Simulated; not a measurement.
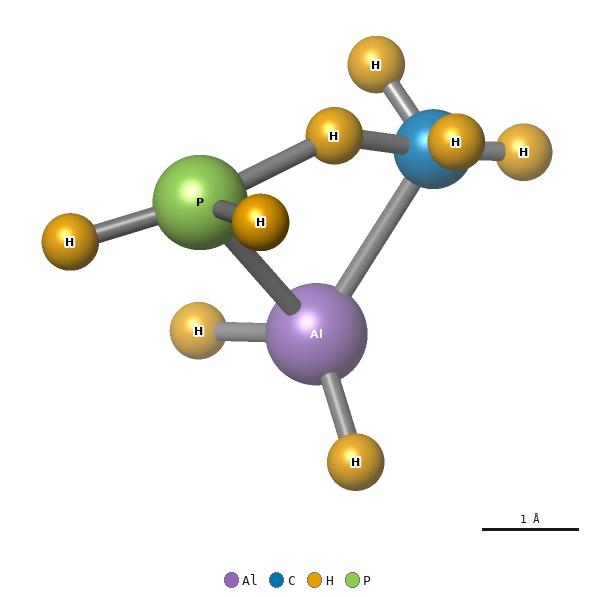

Fig. 1: The starting structure (ball-and-stick view, seen at a tilt). Sticks mark near contacts. Bond lengths as drawn: Al–C 2.32 Å, Al–H 1.56 Å, Al–P 2.58 Å, C–H 1.11 to 1.35 Å and H–P 1.42 to 1.67 Å.

**Run report: CH8AlP, geometry relaxation (part 1 of 2)**

- system: CH8AlP
- method: RKS PBE0/def2-SVP

The input holds or restrains some coordinates. It belongs to a series of runs on one base structure; here: pulled along the bonds that form and break, towards end B.

**Input file**
```yaml
crystal:
  periodic: [false, false, false]
  atoms:
    - { symbol: Al, position_ang: [0.0, 0.0, 0.0] }
    - { symbol: C, position_ang: [0.0, 0.0, 2.32] }
    - { symbol: H, position_ang: [-0.9996, -0.3092, 2.6905] }
    - { symbol: H, position_ang: [0.7676, -0.7111, 2.6905] }
    - { symbol: H, position_ang: [0.232, 1.0203, 2.6905] }
    - { symbol: H, position_ang: [1.351, 0.0, -0.78] }
    - { symbol: H, position_ang: [-1.351, 0.0, -0.78] }
    - { symbol: P, position_ang: [-0.3304, -2.426, 0.8135] }
    - { symbol: H, position_ang: [-0.8976, -3.2031, -0.2309] }
    - { symbol: H, position_ang: [0.9248, -2.9767, 1.1843] }
    - { symbol: H, position_ang: [-0.178, -1.3067, 2.0368] }
basis:
  gaussian: { orbitals: def2-SVP }
hamiltonian:
  xc: pbe0
relax:
  f_tol: 0.15
  max_steps: 25
  restrain:
    - { distance: [0, 7], at: 2.28, k: 30.0 }
    - { distance: [10, 1], at: 1.11, k: 30.0 }
    - { distance: [0, 1], at: 3.17, k: 30.0 }
    - { distance: [10, 7], at: 2.62, k: 30.0 }
```

Command:
```bash
dft run input.yaml --threads 2 --pin off --max-ram 3072MiB --backend cpu --events-out ev --progress --plain --runs-dir out
```

**What the program printed**
```
The last accepted step is kept in [file] (removed where the run ends without a failure and the disk answers)
Engine: dft, aarch64-unknown-linux-gnu
Functional definition: PBE0
  parameter a = 0.25
  parameter kappa = 0.804
  parameter beta = 0.06672455060314922
  exchange = (1 - a)*pbe_x(kappa = kappa, mu = beta*pi^2/3) + a*exact_x
  correlation = pbe_c(beta = beta)
955 factors; integrals over basis functions are off by at most 3.3e-4 eV
mean field evaluation 1: about -17031.1037 eV, gradient 4.0e1 eV
mean field evaluation 2: about -17028.0785 eV, gradient 4.9e1 eV
mean field evaluation 4: about -17035.3052 eV, gradient 1.8e0 eV
mean field evaluation 8: about -17035.3251 eV, gradient 7.7e-2 eV
mean field evaluation 16: about -17035.3251 eV, gradient 5.6e-5 eV
mean field -17035.32511178 eV, -626.0366508997 hartree, gradient 5.6e-5 eV, S^2 0.000000; 0 other end points of the search recorded, 0 dependent functions left out
the calculation of the forces begins
reference -17035.32514121 eV, -626.0366519812 hartree; 21, 21 occupied and 69, 69 virtual orbitals, 955 factors
relax step   1: F+E_penalty+E_count = -17035.32511178 eV  Δ(F+E_penalty+E_count) = +0.000e0 eV  max|allowed force component| = 1.942e0 eV/Å  E_restraint = 26.72098621 eV  max|allowed force component, restraints' pulls added| = 2.527e1 eV/Å  Δτ_max = 0.0000 Å  (24 SCF iters, accepted)
  distance Al 0 - P 7 = 2.5800 Å
  distance H 10 - C 1 = 1.3488 Å
  distance Al 0 - C 1 = 2.3200 Å
  distance H 10 - P 7 = 1.6651 Å
these checks for a lower state are left out or cut short: starts, cluster_reference, orbital_swaps, neighbouring_geometries, increment
955 factors; integrals over basis functions are off by at most 3.8e-4 eV
mean field -17034.55380177 eV, -626.0083057798 hartree, gradient 5.2e-5 eV, S^2 0.000000; 0 other end points of the search recorded, 0 dependent functions left out
[... from here on the field's lines of each further geometry are left out, up to the last ...]
relax step   2: F+E_penalty+E_count = -17034.55380177 eV  Δ(F+E_penalty+E_count) = +7.713e-1 eV  max|allowed force component| = 2.564e0 eV/Å  E_restraint = 11.57448242 eV  max|allowed force component, restraints' pulls added| = 1.490e1 eV/Å  Δτ_max = 0.1949 Å  (28 SCF iters, accepted)
relax step   3: F+E_penalty+E_count = -17034.00544493 eV  Δ(F+E_penalty+E_count) = +5.484e-1 eV  max|allowed force component| = 3.675e0 eV/Å  E_restraint = 2.74040114 eV  max|allowed force component, restraints' pulls added| = 7.241e0 eV/Å  Δτ_max = 0.1944 Å  (28 SCF iters, accepted)
relax step   4: F+E_penalty+E_count = -17035.10969020 eV  Δ(F+E_penalty+E_count) = -1.104e0 eV  max|allowed force component| = 4.541e0 eV/Å  E_restraint = 0.22911598 eV  max|allowed force component, restraints' pulls added| = 2.395e0 eV/Å  Δτ_max = 0.1930 Å  (27 SCF iters, accepted)
relax step   5: F+E_penalty+E_count = -17036.71872531 eV  Δ(F+E_penalty+E_count) = -1.609e0 eV  max|allowed force component| = 3.216e0 eV/Å  E_restraint = 0.09136416 eV  max|allowed force component, restraints' pulls added| = 2.773e0 eV/Å  Δτ_max = 0.1950 Å  (26 SCF iters, accepted)
relax step   6: F+E_penalty+E_count = -17037.78848678 eV  Δ(F+E_penalty+E_count) = -1.070e0 eV  max|allowed force component| = 2.354e0 eV/Å  E_restraint = 0.04810598 eV  max|allowed force component, restraints' pulls added| = 2.751e0 eV/Å  Δτ_max = 0.1948 Å  (26 SCF iters, accepted)
relax step   7: F+E_penalty+E_count = -17038.36698567 eV  Δ(F+E_penalty+E_count) = -5.785e-1 eV  max|allowed force component| = 9.979e-1 eV/Å  E_restraint = 0.02748437 eV  max|allowed force component, restraints' pulls added| = 1.421e0 eV/Å  Δτ_max = 0.1928 Å  (25 SCF iters, accepted)
relax step   8: F+E_penalty+E_count = -17038.64780358 eV  Δ(F+E_penalty+E_count) = -2.808e-1 eV  max|allowed force component| = 6.938e-1 eV/Å  E_restraint = 0.01395605 eV  max|allowed force component, restraints' pulls added| = 8.848e-1 eV/Å  Δτ_max = 0.2000 Å  (26 SCF iters, accepted)
relax step   9: F+E_penalty+E_count = -17038.71798972 eV  Δ(F+E_penalty+E_count) = -7.019e-2 eV  max|allowed force component| = 1.230e0 eV/Å  E_restraint = 0.00617082 eV  max|allowed force component, restraints' pulls added| = 7.996e-1 eV/Å  Δτ_max = 0.1919 Å  (25 SCF iters, accepted)
relax step  10: F+E_penalty+E_count = -17038.77399506 eV  Δ(F+E_penalty+E_count) = -5.601e-2 eV  max|allowed force component| = 4.684e-1 eV/Å  E_restraint = 0.00545438 eV  max|allowed force component, restraints' pulls added| = 1.790e-1 eV/Å  Δτ_max = 0.1377 Å  (24 SCF iters, accepted)
relax step  11: F+E_penalty+E_count = -17038.76827066 eV  Δ(F+E_penalty+E_count) = +5.724e-3 eV  max|allowed force component| = 5.509e-1 eV/Å  E_restraint = 0.00439247 eV  max|allowed force component, restraints' pulls added| = 2.769e-1 eV/Å  Δτ_max = 0.1473 Å  (25 SCF iters, rejected (line search))
relax step  12: F+E_penalty+E_count = -17038.78303872 eV  Δ(F+E_penalty+E_count) = -9.044e-3 eV  max|allowed force component| = 6.240e-1 eV/Å  E_restraint = 0.00448882 eV  max|allowed force component, restraints' pulls added| = 1.034e-1 eV/Å  Δτ_max = 0.0721 Å  (22 SCF iters, accepted)
relax step  13: F+E_penalty+E_count = -17038.78934866 eV  Δ(F+E_penalty+E_count) = -6.310e-3 eV  max|allowed force component| = 6.257e-1 eV/Å  E_restraint = 0.00544207 eV  max|allowed force component, restraints' pulls added| = 2.529e-1 eV/Å  Δτ_max = 0.0975 Å  (22 SCF iters, accepted)
relax step  14: F+E_penalty+E_count = -17038.79265221 eV  Δ(F+E_penalty+E_count) = -3.304e-3 eV  max|allowed force component| = 6.264e-1 eV/Å  E_restraint = 0.00435468 eV  max|allowed force component, restraints' pulls added| = 1.938e-1 eV/Å  Δτ_max = 0.0781 Å  (22 SCF iters, accepted)
the calculation of the forces begins
reference -17038.79779586 eV, -626.1642696858 hartree; 21, 21 occupied and 69, 69 virtual orbitals, 955 factors
relax step  15: F+E_penalty+E_count = -17038.79776468 eV  Δ(F+E_penalty+E_count) = -5.112e-3 eV  max|allowed force component| = 6.001e-1 eV/Å  E_restraint = 0.00458842 eV  max|allowed force component, restraints' pulls added| = 3.927e-2 eV/Å  Δτ_max = 0.1558 Å  (25 SCF iters, accepted)
```

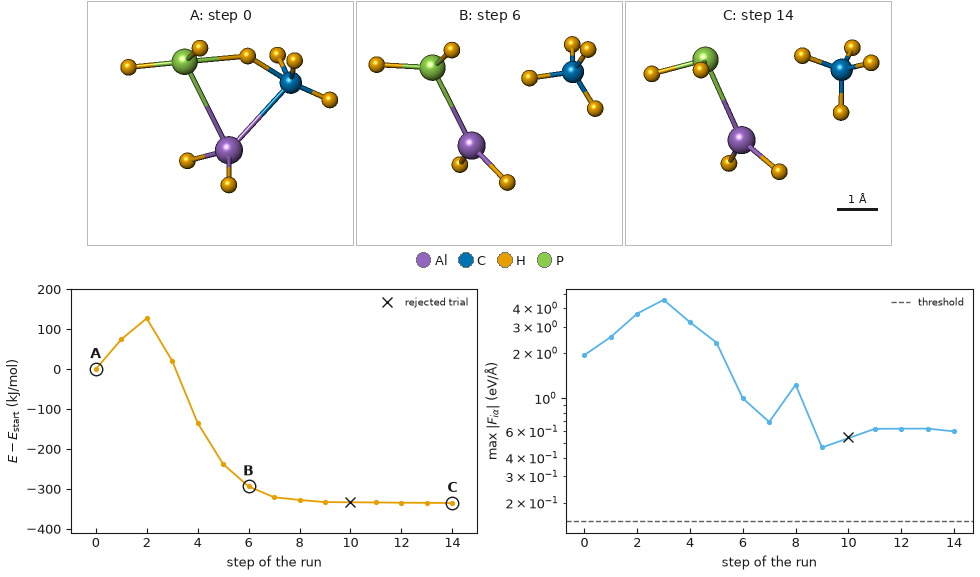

Fig. 2: Frames of the restrained relaxation (ball-and-stick view, seen at a tilt) above the curves, on which the letters mark them (the first geometry is step 0 here and step 1 in the log).

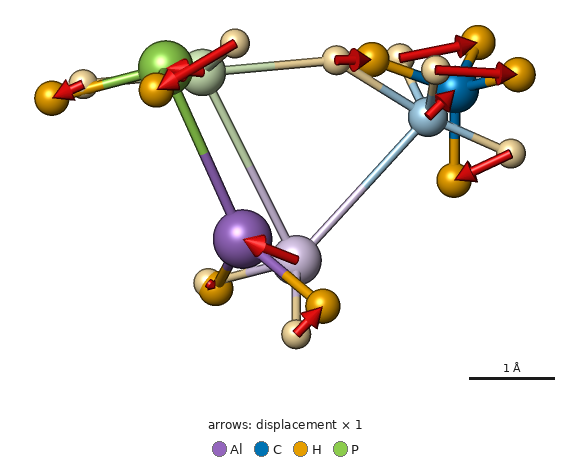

Fig. 3: Start (faint) and end (solid) with the displacements as red arrows, at true length (ball-and-stick view, seen at a tilt). The two geometries are laid on each other by the best rigid fit. The atom that moves furthest after the best rigid fit is H10 (1.13 Å). By element the largest moves are H 1.13 Å, Al 0.77 Å, P 0.51 Å, C 0.48 Å. Among the contacts that change: P8–H11 1.665 → 2.628 Å, Al1–C2 2.320 → 3.168 Å, Al1–P8 2.580 → 2.295 Å, C2–H11 1.349 → 1.107 Å. Among the angles that change: H5–C2–H11 171.2° → 111.7°, H4–C2–H11 62.7° → 109.1°, H3–C2–H11 71.4° → 108.6°. After 14 geometry steps the energy has fallen by 335.1 kJ/mol. The largest force component goes from 1.9 to 0.6 eV/Å. The line search rejected the trial step at point 10 (counted from 0) and went back. (Atoms are counted from 1 in the order of the input.)

```
  distance Al 0 - P 7 = 2.2949 Å
  distance H 10 - C 1 = 1.1069 Å
  distance Al 0 - C 1 = 3.1681 Å
  distance H 10 - P 7 = 2.6283 Å
955 factors; integrals over basis functions are off by at most 6.0e-4 eV
mean field -17038.79776468 eV, -626.1642685400 hartree, gradient 8.7e-6 eV, S^2 0.000000; 1 other end points of the search recorded, 0 dependent functions left out
the calculation of the forces begins
reference -17038.79779586 eV, -626.1642696858 hartree; 21, 21 occupied and 69, 69 virtual orbitals, 955 factors
Total energy: -17038.79779586 eV, -626.1642696858 hartree
Atom 0 at     0.028990    -0.697614    -0.276725 Å, force     0.089160     0.442388    -0.103373 eV/Å
Atom 1 at    -0.084027     0.035225     2.803413 Å, force    -0.050282    -0.106891    -0.091432 eV/Å
Atom 2 at    -0.924308     0.242130     3.479479 Å, force     0.008517     0.001302    -0.013624 eV/Å
Atom 3 at     0.860095     0.032791     3.361938 Å, force     0.020031     0.004164     0.006014 eV/Å
Atom 4 at    -0.041947     0.829510     2.040944 Å, force    -0.005642     0.014761    -0.011523 eV/Å
Atom 5 at     1.475566    -0.033788    -0.297277 Å, force    -0.007039    -0.028295     0.009346 eV/Å
Atom 6 at    -1.239027     0.125890    -0.773573 Å, force    -0.006408    -0.010881     0.022949 eV/Å
Atom 7 at    -0.293236    -2.832322     0.501695 Å, force    -0.081084    -0.600139    -0.060084 eV/Å
Atom 8 at    -1.000505    -3.299496    -0.650026 Å, force     0.005981     0.007813     0.024650 eV/Å
Atom 9 at     0.973678    -3.353282     0.098351 Å, force    -0.000336     0.016727    -0.003324 eV/Å
Atom 10 at    -0.236481    -0.961545     2.346981 Å, force     0.027103     0.259052     0.220401 eV/Å
Dipole moment:     0.058342     0.029172    -0.034281 e Å
```

**Trajectory as extended XYZ (Å, eV, eV/Å), 15 frames, from step=1 to step=15**
```
11
Properties=species:S:1:pos:R:3:forces:R:3 step=1 energy=-17035.32511
Al    0.0000    0.0000    0.0000    0.1498  -1.9418   1.7474
C     0.0000    0.0000    2.3200   -0.4261   1.1726  -1.3813
H    -0.9996   -0.3092    2.6905    0.0867   0.6673   0.4149
H     0.7676   -0.7111    2.6905    0.5509   0.4648   0.7634
H     0.2320    1.0203    2.6905    0.1614  -0.4140   0.1744
H     1.3510    0.0000   -0.7800    0.5019   0.5080  -0.0057
H    -1.3510    0.0000   -0.7800   -0.5840   0.5478   0.0449
P    -0.3304   -2.4260    0.8135    1.0421   0.6832  -0.2580
H    -0.8976   -3.2031   -0.2309   -0.1356  -0.3448   0.5810
H     0.9248   -2.9767    1.1843    0.0035  -0.4136  -0.6529
H    -0.1780   -1.3067    2.0368   -1.3506  -0.9296  -1.4281
11
Properties=species:S:1:pos:R:3:forces:R:3 step=2 energy=-17034.55380
Al   -0.0069   -0.1039   -0.1410    0.2350  -2.1262   2.1786
C    -0.0042    0.0025    2.4669   -0.3088   0.0191  -2.3371
H    -1.0145   -0.3046    2.7096   -0.7823   0.4834   1.3801
H     0.7838   -0.7128    2.7127    1.0712   0.1201   1.6977
H     0.2379    1.0306    2.7076    0.2855   0.2302   0.0269
H     1.3663    0.0053   -0.7882    0.9472   0.6658  -0.2737
H    -1.3693    0.0059   -0.7886   -1.1367   0.7103  -0.3268
P    -0.3101   -2.4548    0.6617    1.1394   2.5636   2.1199
H    -0.9114   -3.2287   -0.2511   -0.5413  -1.7559  -1.1445
H     0.9221   -2.9832    1.1712   -0.1798  -0.4493  -0.8788
H    -0.1748   -1.1687    2.1744   -0.7293  -0.4611  -2.4421
```

The PBE0/def2-SVP relaxation behind this (11 atoms in its input) took 24 s of wall time on 2 threads of Arm Neoverse V2, with a peak memory of 0.17 GiB. The host was shared, so the time is rough. The program was a development build.
